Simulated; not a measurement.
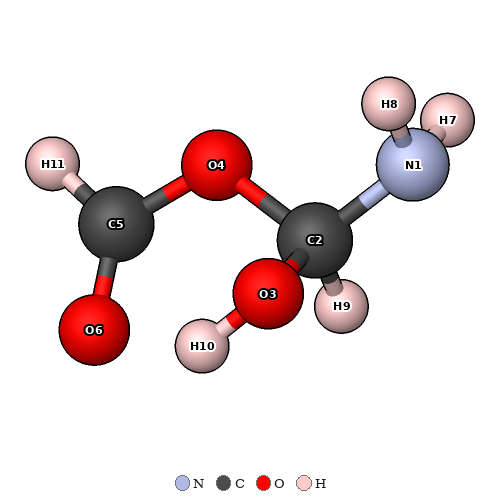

The system is C2H5NO3, SMILES NC(O)OC=O; the picture shows the reference structure. Coordinates scanned: (1) dihedral N1–C2–O4–C5; (2) dihedral H7–N1–C2–O3. Nothing is relaxed (all other coordinates rigid). The grid has 9 × 9 points. Points are written as (first, second). Energies: kJ/mol, counted from the relaxed molecule at the same level. Energies and slopes of some neighbouring points disagree (a jump in structure or state, or too coarse a mesh). The calculation used an electronic-structure code, RKS PBE0-D4/def2-SVP.

Its coordinates:

```tsv
atom	x (Å)	y (Å)	z (Å)
N	0.1363	-1.7948	0.5042
C	0.0285	-0.4062	0.5195
O	1.2099	0.1506	0.8848
O	-0.3476	0.0777	-0.8574
C	-0.4352	1.3806	-1.0054
O	-0.1667	2.2037	-0.1616
H	-0.7174	-2.2452	0.1929
H	0.9230	-2.0958	-0.0660
H	-0.8285	-0.0824	1.1396
H	1.0574	1.1116	0.8933
H	-0.7942	1.6430	-2.0232
```

Range: dihedral N1–C2–O4–C5 from −180 to 140°; dihedral H7–N1–C2–O3 from −180 to 140°.

Q: What will the energy surface look like?

A: The lowest grid point is at (−180°, −180°), 0.26 kJ/mol from the relaxed molecule at the same level. Some other grid points that lie below all their computed neighbours, which need not make them true minima: (−180°, −20°) (9 kJ/mol higher); (60°, −180°) (21 kJ/mol higher); (−60°, −180°) (33 kJ/mol higher). The highest grid point, (−20°, −100°), lies 136 kJ/mol above the lowest. At the lowest point O6···H10 is 2.00 Å, a hydrogen-bond distance.

```tsv
dihedral H7–N1–C2–O3 ↓, dihedral N1–C2–O4–C5 →	−180	−140	−100	−60	−20	20	60	100	140
140	16	80	99	55	129	114	39	36	33
100	32	93	110	76	134	136	56	52	50
60	28	88	104	73	127	100	38	48	47
20	17	79	97	59	129	99	32	39	38
−20	10	72	89	40	104	113	37	32	29
−60	14	77	92	40	99	111	46	34	31
−100	24	86	103	61	136	118	56	46	42
−140	12	74	92	50	121	116	43	41	33
−180	0	64	83	34	102	93	22	26	20
```

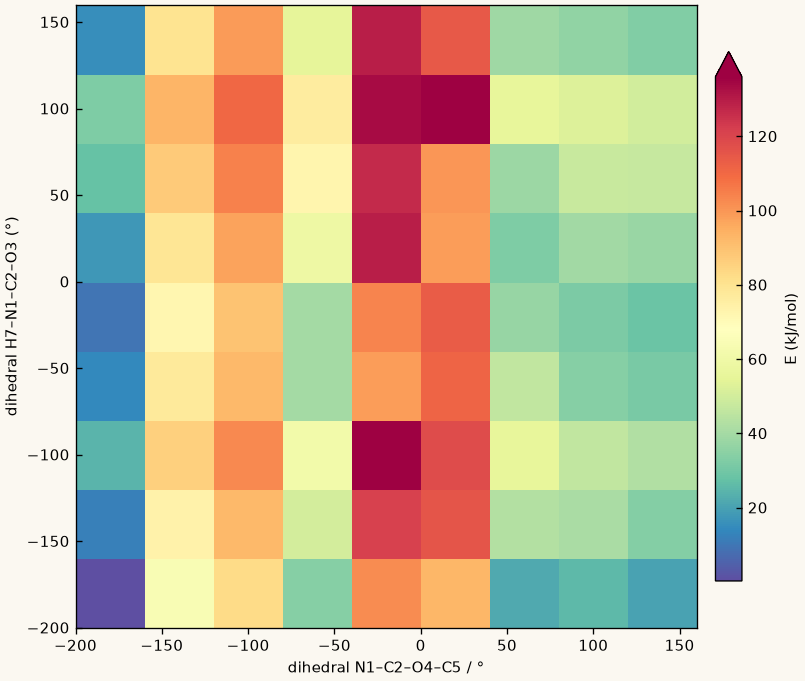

Drawn: one coloured cell a grid point, one colour for all values above the top of the scale.

Each point was launched as `dft run input.yaml --threads 1 --pin off --max-ram 2560MiB --backend cpu --events-out ev --progress --plain --runs-dir out`. Time for the 81 points that were run: 8.4 min on 1 thread of Arm Neoverse V2, with other jobs on the host.
